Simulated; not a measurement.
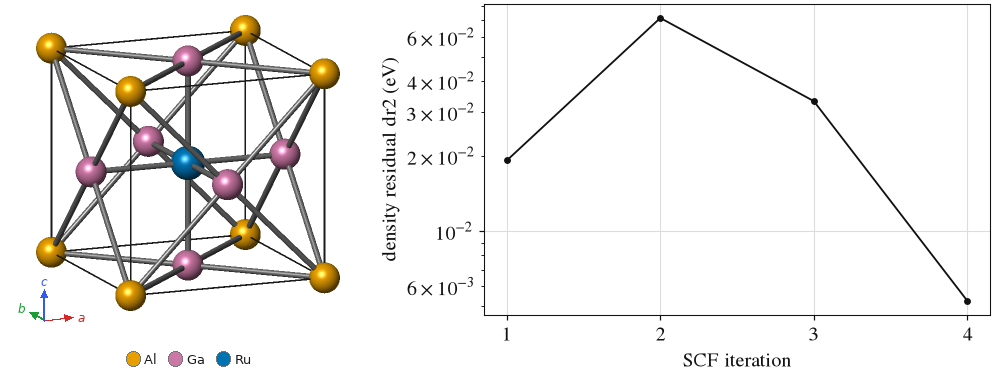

Beside the plot: the structure in its conventional cell.

The plot shows the SCF iterations of a calculation: density residual dr2. The starting density is a sum of atomic densities corrected by a trained network.

AlGa3Ru (5 atoms in the cell), run with an electronic-structure code.

```
crystal:
  lattice:
    - [4.8030004941, 0.0, 0.0]
    - [0.0, 4.8030004941, 0.0]
    - [0.0, 0.0, 4.8030004941]
  atoms:
    - { symbol: Al, position: [0.0, 0.0, 0.0] }
    - { symbol: Ga, position: [0.0, 0.5, 0.5] }
    - { symbol: Ga, position: [0.5, 0.0, 0.5] }
    - { symbol: Ga, position: [0.5, 0.5, 0.0] }
    - { symbol: Ru, position: [0.5, 0.5, 0.5] }
  symmetry: { detect: false }
basis:
  ecutwfc: 420
kpoints:
  mp_grid: { grid: [8, 8, 8] }
hamiltonian:
  xc: pbe
scf:
  occupations: { method: gaussian, width: 0.1 }
  lower_state_search: standard
  mixing: { preconditioner: resta }
output:
  forces: true
  eigenvalues: true
  stress: true
```

Launched with:
```bash
dft run input.yaml --threads 1 --pin off --max-ram 2560MiB --backend cpu --events-out ev --progress --plain --runs-dir out
```

Was self-consistency reached?

It was still iterating, at step 4, when the time limit ended it. The residual is still falling at the last step (down to 5 × 10⁻³).

The run behind this (5 atoms in its input) was stopped at its time limit after 53 s of wall time on one thread of Arm Neoverse V1, with a peak memory of 0.85 GiB. The host was shared, so the time is rough. The program was a development build.
